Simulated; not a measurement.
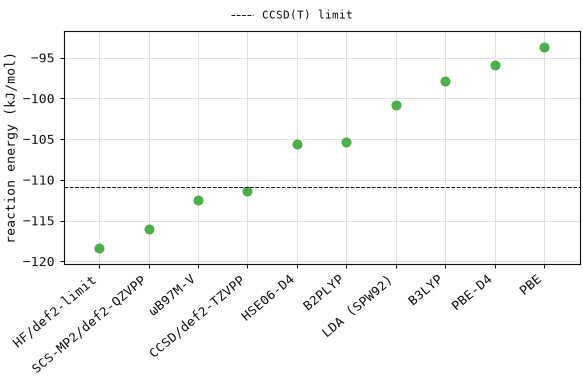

Electronic reaction energy of C₂H₇BSi (CB1C[SiH2]1) → C₂H₇BSi (B1C[SiH2]C1) (SMILES in brackets) at several levels (functionals in def2-TZVPP unless a basis is named), isolated molecules at PBE0-D4 triple-zeta geometries, minima by their frequencies, no zero-point or thermal terms. The line is frozen-core CCSD(T) at the basis limit (MP2 extrapolated from triple and quadruple zeta, plus CCSD(T) less MP2 in a smaller set). B2PLYP holds a correlation term that converges slowly with the basis, so part of the distance to the limit is basis error. No dispersion term is added to B2PLYP, B3LYP and PBE. The distance of SCS-MP2/def2-QZVPP and CCSD/def2-TZVPP to the limit includes basis error.

What do zero-point energy and temperature add?

Answer. Zero-point change 1.9 kJ/mol; at 298.15 K and 1 bar the CCSD(T) limit plus thermal terms gives an enthalpy of reaction of −112.1 and a free energy of −103.5 kJ/mol (harmonic PBE0-D4 modes, ideal gas).

Give the values.

Answer.
```
             level  kJ/mol  less CCSD(T) limit
     HF/def2-limit  −118.4                −7.5
SCS-MP2/def2-QZVPP  −116.0                −5.2
           ωB97M-V  −112.5                −1.6
   CCSD/def2-TZVPP  −111.4                −0.5
          HSE06-D4  −105.6                 5.3
            B2PLYP  −105.4                 5.5
       LDA (SPW92)  −100.8                10.1
             B3LYP   −97.9                13.0
            PBE-D4   −95.9                15.0
               PBE   −93.7                17.1
     CCSD(T) limit  −110.9                 0.0
```
